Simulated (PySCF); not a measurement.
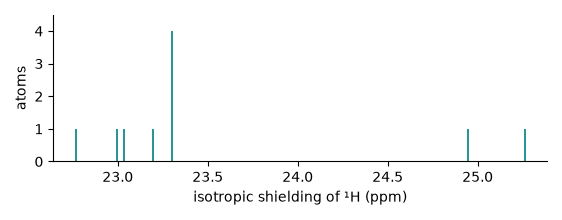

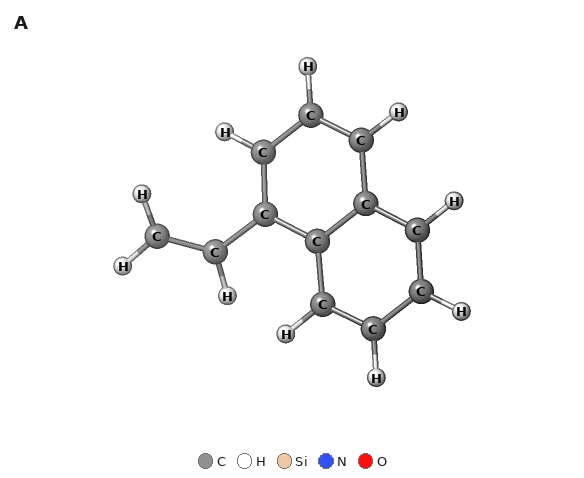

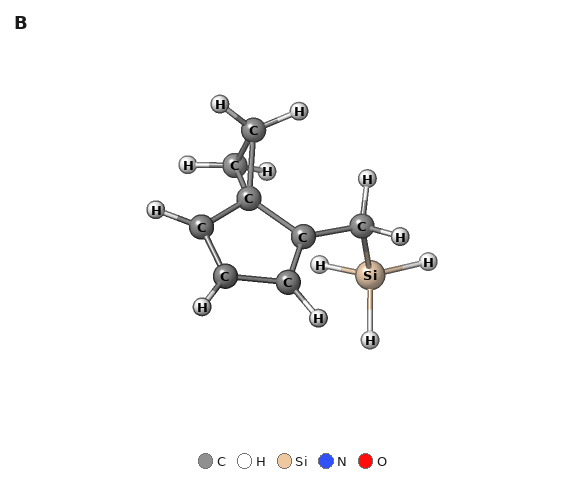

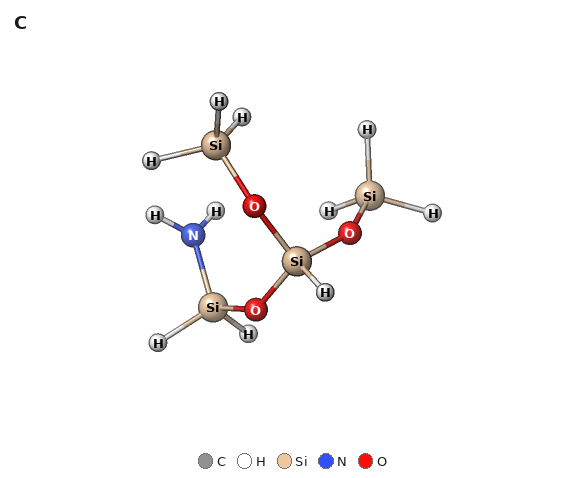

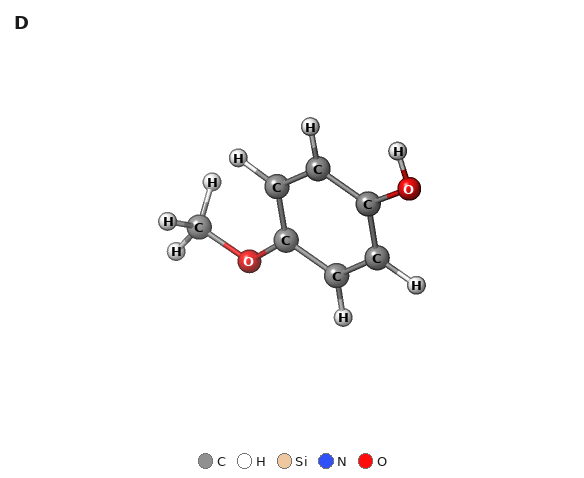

The sticks are computed shieldings of one of the molecules, for one fixed geometry (PBE0-D3(BJ)/def2-SVP) with near-equal lines merged to their mean. Low shielding means a high chemical shift. Method: GIAO PBE0/pcSseg-1 NMR shielding, non-relativistic, IEF-PCM acetonitrile (PySCF 2.14.0).

> Match the spectrum to a structure.

A, `C=Cc1cccc2ccccc12`. Its 10 H atoms give lines at 22.77, 22.99, 23.04, 23.20, 23.30 (4 atoms), 24.95, 25.26 ppm.

Time and hardware: 4 timed runs behind this (PBE0/pcSseg-1 NMR shielding; inputs of 17 to 22 atoms) needed 87 s to 2.7 min of wall time each, on one thread (processor not recorded).
